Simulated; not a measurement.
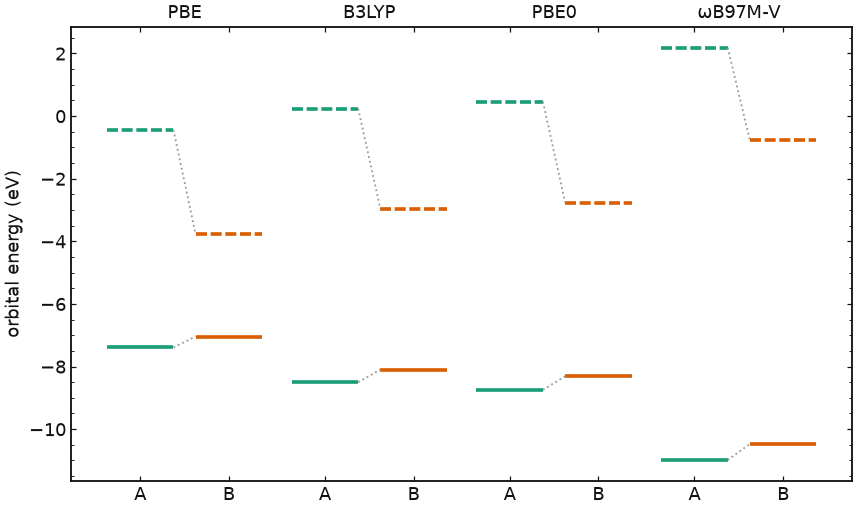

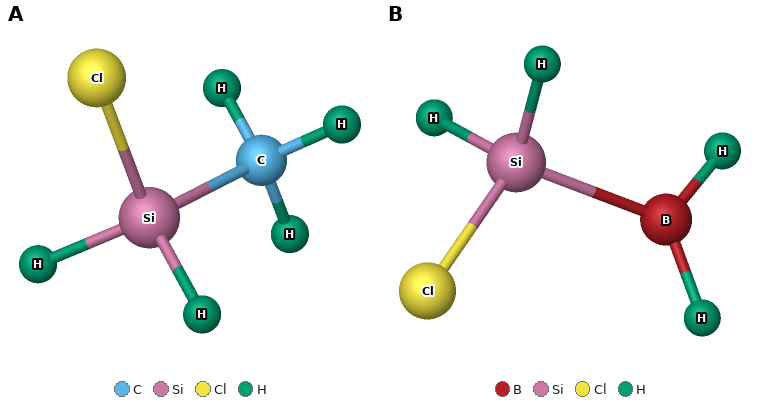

One change: A, CH₅ClSi (SMILES C[SiH2]Cl), becomes B, BSiH₄Cl (SMILES B[SiH2]Cl). CH₃ on Si is replaced by BH₂. HOMO (solid) and LUMO (dashed) computed in def2-TZVPP at PBE0-D4/def2-TZVP geometries, both minima by their frequencies, gas phase. Empty levels above zero depend strongly on the basis.

What does the change do to HOMO and LUMO?

PBE: the HOMO rises by 0.35 eV, the LUMO falls by 3.33 eV, and the separation goes from 6.95 to 3.27 eV. B3LYP: the HOMO rises by 0.40 eV, the LUMO falls by 3.20 eV, and the separation goes from 8.74 to 5.13 eV. PBE0: the HOMO rises by 0.44 eV, the LUMO falls by 3.22 eV, and the separation goes from 9.21 to 5.55 eV. ωB97M-V: the HOMO rises by 0.52 eV, the LUMO falls by 2.96 eV, and the separation goes from 13.17 to 9.69 eV.

Do the functionals agree on the effect?

They agree on the direction for both levels; the HOMO shift lies between 0.35 and 0.52 eV and the LUMO shift between −3.33 and −2.96 eV, while the separations themselves differ by up to 6.4 eV between functionals.
